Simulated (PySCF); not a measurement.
## Run report: C5H12OSi2, NMR shielding calculation

C5H12OSi2, computed with GIAO PBE0/pcSseg-1 NMR shielding, non-relativistic, gas phase (PySCF 2.14.0).

The geometry comes from this level: GFN2-xTB. It belongs to a series of runs on one base structure; here: ring closed by a new C-C bond. Figures and captions count atoms from 1; the log counts them from 0 in places.

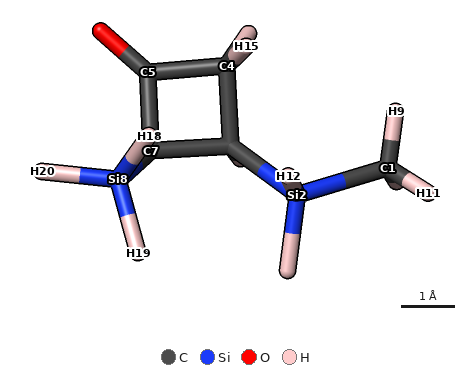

Fig. 1: The structure (stick view, seen at a tilt; atoms are numbered from 1 in the order of the input). Bond lengths as drawn: C–C 1.50 to 1.55 Å, C–H 1.09 Å, C–O 1.20 Å, C–Si 1.90 to 1.91 Å and H–Si 1.46 to 1.47 Å.

**Results in brief**

```csv
quantity,value
outcome,converged
total energy,−851.317638 hartree
HOMO,−7.17 eV
LUMO,−0.68 eV
dipole moment,2.99 D
"isotropic shielding, C",−26.2 to 194.6 ppm
"isotropic shielding, Si",391.2 to 424.4 ppm
"isotropic shielding, O",−311.1 ppm
"isotropic shielding, H",27.3 to 31.6 ppm
hardware,"1 CPU thread, shared host"
wall time,66 s
peak memory,0.96 GiB
```

**Input**
```
{"job": {"kind": "nmr", "xc": "PBE0", "basis": "pcSseg-1"}, "charge": 0, "multiplicity": 1}
C      2.957510    -0.065038     0.585586
Si     1.139833    -0.343077     1.057806
C      0.142862    -0.465925    -0.558255
C      0.031733     0.805929    -1.428171
C     -1.438170     0.498243    -1.604082
O     -2.294994     0.936511    -2.321928
C     -1.403070    -0.575247    -0.562072
Si    -2.405549    -0.024681     0.966122
H      3.083040     0.839199    -0.003501
H      3.350681    -0.892607     0.001949
H      3.576634     0.032957     1.471798
H      0.658025     0.787925     1.860297
H      0.994521    -1.595536     1.809472
H      0.556290    -1.279023    -1.162978
H      0.187851     1.736165    -0.881698
H      0.619070     0.840394    -2.344724
H     -1.803584    -1.535720    -0.891712
H     -2.057355     1.351867     1.318720
H     -2.079048    -0.930185     2.068054
H     -3.821428    -0.111472     0.616280
```

The first line tells a small driver script what to run in PySCF; the rest is the geometry in Å.

Launched with:
```bash
OMP_NUM_THREADS=1 python <driver script> task.json out
```

**Output**
```
coarse grid: 17208 points
cycle   1  E = -851.1235537580  dE =  8.670e-01  |g| = 8.060e-01  |ddm| = 4.063e+00
cycle   2  E = -850.7791834481  dE =  3.444e-01  |g| = 1.558e+00  |ddm| = 2.329e+00
cycle   3  E = -851.2482236310  dE = -4.690e-01  |g| = 2.239e-01  |ddm| = 1.786e+00
cycle   4  E = -851.2591819777  dE = -1.096e-02  |g| = 6.157e-02  |ddm| = 2.431e-01
cycle   5  E = -851.2600805390  dE = -8.986e-04  |g| = 1.140e-02  |ddm| = 6.725e-02
cycle   6  E = -851.2601051551  dE = -2.462e-05  |g| = 4.874e-03  |ddm| = 1.298e-02
cycle   7  E = -851.2601108714  dE = -5.716e-06  |g| = 8.898e-04  |ddm| = 5.126e-03
final grid: 155568 points
cycle   8  E = -851.3176025724  dE = -1.830e-05  |g| = 1.320e-02  |ddm| = 2.963e-02
cycle   9  E = -851.3175029248  dE =  9.965e-05  |g| = 2.623e-02  |ddm| = 3.011e-02
cycle  10  E = -851.3176370346  dE = -1.341e-04  |g| = 2.289e-03  |ddm| = 2.127e-02
cycle  11  E = -851.3176381722  dE = -1.138e-06  |g| = 1.995e-04  |ddm| = 1.890e-03
cycle  12  E = -851.3176381811  dE = -8.870e-09  |g| = 5.504e-05  |ddm| = 2.958e-04
cycle  13  E = -851.3176381817  dE = -5.600e-10  |g| = 2.608e-05  |ddm| = 8.282e-05
```

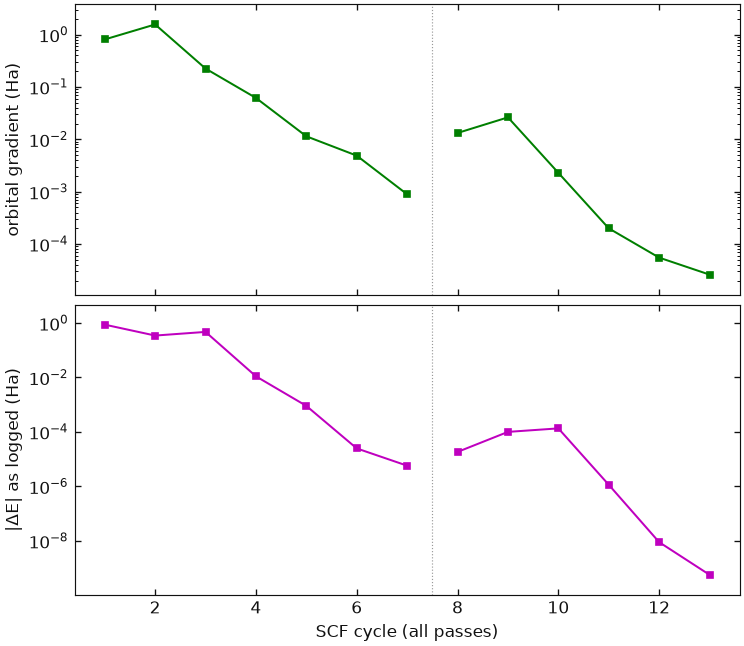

Fig. 2: Convergence of the self-consistent field: orbital gradient and size of the energy change against the SCF cycle. The dotted line marks the change from a coarse to the final integration grid. The first 7 cycles use a coarse grid, the final grid takes over at cycle 8, and the field converges after 13 cycles in all.

```
converged SCF energy = -851.3176381817

GIAO shielding tensors (ppm)
atom      isotropic    diamagn.    paramagn.     s11        s22        s33       span
  0 C      194.582     252.618     -58.036    190.921    194.407    198.418      7.497
  1 Si     391.185     881.432    -490.246    364.653    387.362    421.540     56.886
  2 C      175.858     253.100     -77.241    159.967    182.423    185.186     25.219
  3 C      137.193     253.257    -116.065    101.294    147.938    162.346     61.052
  4 C      -26.177     255.185    -281.362   -116.589    -58.072     96.130    212.719
  5 O     -311.081     396.398    -707.479   -826.511   -403.370    296.638   1123.149
  6 C      138.346     257.593    -119.247    105.240    141.349    168.450     63.210
  7 Si     424.404     879.914    -455.511    400.249    418.146    454.816     54.567
  8 H       31.540      31.306       0.234     26.591     30.109     37.921     11.330
  9 H       31.592      30.232       1.360     26.960     29.020     38.797     11.837
 10 H       31.516      28.105       3.411     26.653     28.015     39.879     13.226
 11 H       27.436      30.824      -3.388     23.278     27.464     31.567      8.289
 12 H       27.285      30.518      -3.233     23.461     26.214     32.180      8.719
 13 H       29.924      33.663      -3.739     25.728     28.130     35.914     10.186
 14 H       28.643      31.952      -3.310     25.525     27.747     32.656      7.131
 15 H       28.554      30.887      -2.333     24.264     27.218     34.180      9.916
 16 H       28.409      31.742      -3.333     24.311     27.760     33.156      8.845
 17 H       27.846      29.496      -1.650     24.393     27.332     31.812      7.418
 18 H       27.719      29.461      -1.742     23.969     26.851     32.335      8.366
 19 H       27.819      28.797      -0.978     24.050     25.702     33.704      9.654
```

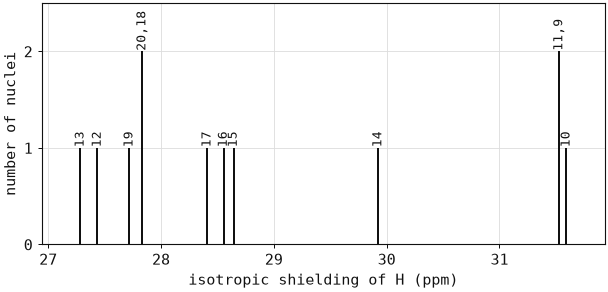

Fig. 3: Isotropic shieldings of the hydrogen nuclei in this fixed geometry, labelled by atom number; shielding grows to the right, so chemical shift grows to the left. The least shielded is H13 (27.3 ppm), the most shielded H10 (31.6 ppm).

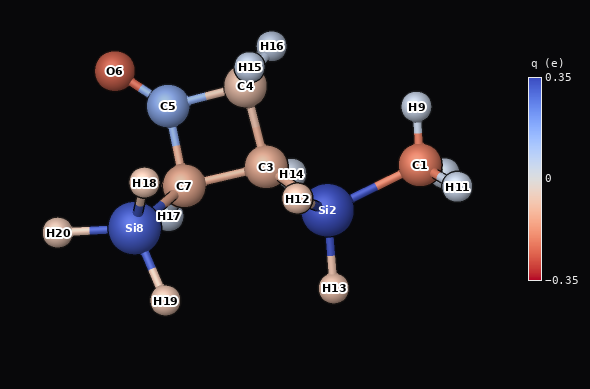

Fig. 4: Hirshfeld charges, as the colour of each atom (ball-and-stick view, seen at a tilt; atoms are numbered from 1 in the order of the input). By element: C −0.21 to +0.16, Si +0.32 to +0.34, O −0.24 and H −0.08 to +0.05 e.

Hardware used: one thread of Arm Neoverse N1. The machine was shared with other jobs.
